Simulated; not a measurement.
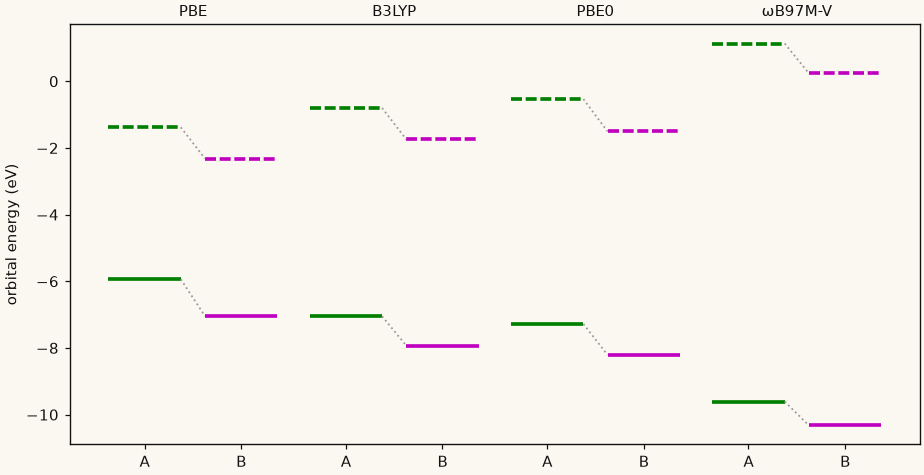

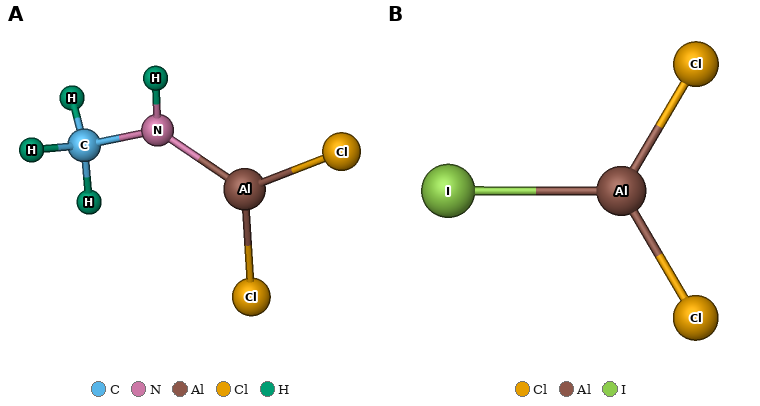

One change: A, CH₄AlCl₂N (SMILES C[NH][Al]([Cl])[Cl]), becomes B, AlICl₂ (SMILES [Cl][Al]([Cl])[I]). CH₄N (bound through N) on Al is replaced by I. HOMO (solid) and LUMO (dashed) computed in def2-TZVPP at PBE0-D4/def2-TZVP geometries, both minima by their frequencies, gas phase. Empty levels above zero depend strongly on the basis.

What does the change do to HOMO and LUMO?

Answer. PBE: the HOMO falls by 1.10 eV, the LUMO falls by 0.94 eV, and the separation goes from 4.56 to 4.72 eV. B3LYP: the HOMO falls by 0.88 eV, the LUMO falls by 0.94 eV, and the separation goes from 6.25 to 6.19 eV. PBE0: the HOMO falls by 0.93 eV, the LUMO falls by 0.97 eV, and the separation goes from 6.75 to 6.70 eV. ωB97M-V: the HOMO falls by 0.71 eV, the LUMO falls by 0.89 eV, and the separation goes from 10.74 to 10.56 eV.

Do the functionals agree on the effect?

Answer. They agree on the direction for both levels; the HOMO shift lies between −1.10 and −0.71 eV and the LUMO shift between −0.97 and −0.89 eV, while the separations themselves differ by up to 6.2 eV between functionals.

Note: core potentials past krypton; spin-orbit coupling is left out, and with I it can shift these values; one conformer of each flexible molecule.
